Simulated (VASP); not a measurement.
# Band structure of H-terminated Si(111)

H-terminated Si(111) as a slab 20 Å thick, with a = 3.867 Å in the plane. The bands below were calculated in VASP with the PBE functional (a plane-wave cutoff of 320 eV and 9 × 9 × 1 k-points). Dots are the computed points. Zero is the top of the valence band.

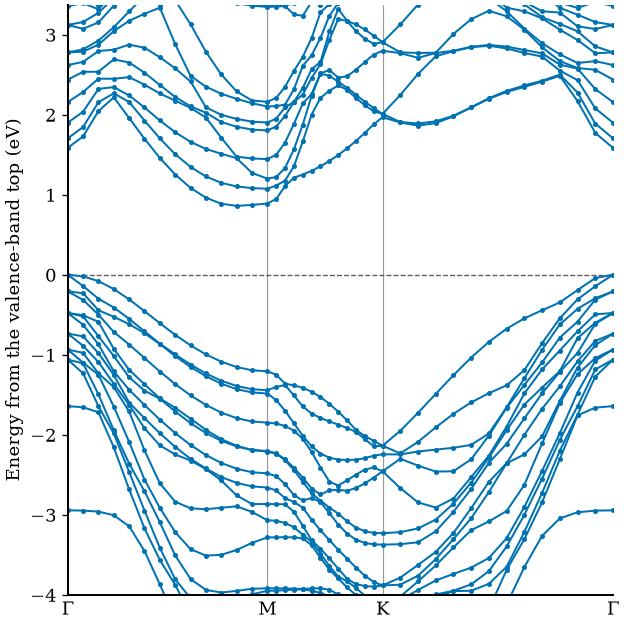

**Where on the path does the valence band peak?** At Γ.

**Where is the bottom of the conduction band?** Between M and Γ (about 15 % of the way from M).

**Is the gap on this path direct, and how large is it?** Indirect, 0.86 eV; the smallest vertical gap is 1.58 eV.

Its gap isn't that of the bulk: the slab is thin and has surfaces.

Cost of the run (VASP, SCF and bands, PBE, Si6H, 14 atoms, k-mesh 9×9×1, cutoff 320 eV): 34 s of wall time on 4 MPI ranks of Intel Xeon 6975P-C (Granite Rapids), shared host.
